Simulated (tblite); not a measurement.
# C6H13BO2: the cost of one run

Computed with tblite 0.8.0 and PySCF 2.14.0, with density-fitted response routines of our own, on a single molecule, in the gas phase or a continuum. Atoms are numbered from 0 throughout.

## (1) Starting geometry

22 atoms, charge 0, multiplicity 1; geometry from: force field or distance geometry start.

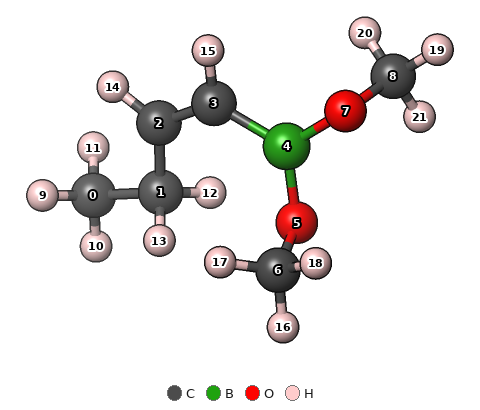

As it starts; carbon dark grey, boron green, oxygen red, hydrogen pink, atoms numbered; sticks join atoms by distance.

## (2) Geometry optimisation with GFN2-xTB

The job: settings as JSON, then the geometry in Å.

```
{"job": {"kind": "relax", "xc": "GFN2-xTB", "basis": "xTB"}, "charge": 0, "multiplicity": 1}
C      3.343900    -0.018000     0.314700
C      1.834600     0.130800     0.042100
C      1.035800    -0.471700     1.178700
C     -0.315300    -0.566200     1.158700
B     -1.285500    -0.084500     0.025900
O     -0.818300     0.784100    -1.079000
C     -1.082100     2.127400    -0.739100
O     -2.697400    -0.472100     0.068500
C     -2.856600    -1.673500    -0.664200
H      3.609800     0.515600     1.254900
H      3.902200     0.426200    -0.529900
H      3.607200    -1.090800     0.407900
H      1.592000    -0.393100    -0.889500
H      1.605200     1.204700    -0.052700
H      1.549100    -0.860200     2.040700
H     -0.792100    -1.062300     2.024000
H     -0.691100     2.779200    -1.540400
H     -0.570200     2.421400     0.206700
H     -2.179300     2.315600    -0.655300
H     -3.926100    -1.960700    -0.624200
H     -2.281500    -2.500800    -0.211700
H     -2.594600    -1.531700    -1.737500
```

Run with:

```sh
OMP_NUM_THREADS=1 python probes_run.py task.json out
```

This one command runs all jobs of the session in turn.

**Question.** How long does this first job take on 1 thread of Arm Neoverse N1, shared host, and how much memory does it need?

About 2.6 s, with a peak of 0.18 GiB.
